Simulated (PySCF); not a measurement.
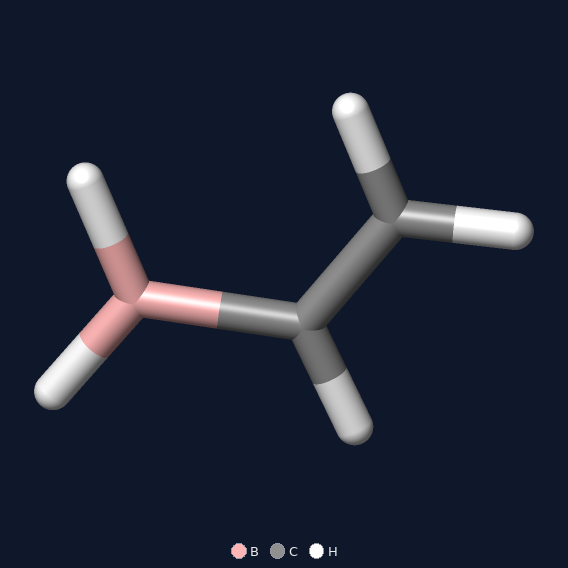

The computed structure is the end point of a PBE0-D3(BJ)/def2-SVP optimisation. No frequency run is at hand to confirm it as a minimum. Method: CAM-B3LYP/def2-SVPD, gas phase (PySCF 2.14.0). Excitations: vertical, linear response.

Estimate the lowest vertical singlet excitation.

Answer. 5.41 eV.

Estimate the mean static polarisability.

Answer. 41.8 bohr³.

What is the dipole moment?

Answer. 1.31 D.

Estimate the LUMO energy (Kohn–Sham orbital).

Answer. −0.98 eV.

Cost: the TDDFT CAM-B3LYP/def2-SVPD run behind this (8 atoms in its input) took 6.2 s of wall time on one thread (processor not recorded).
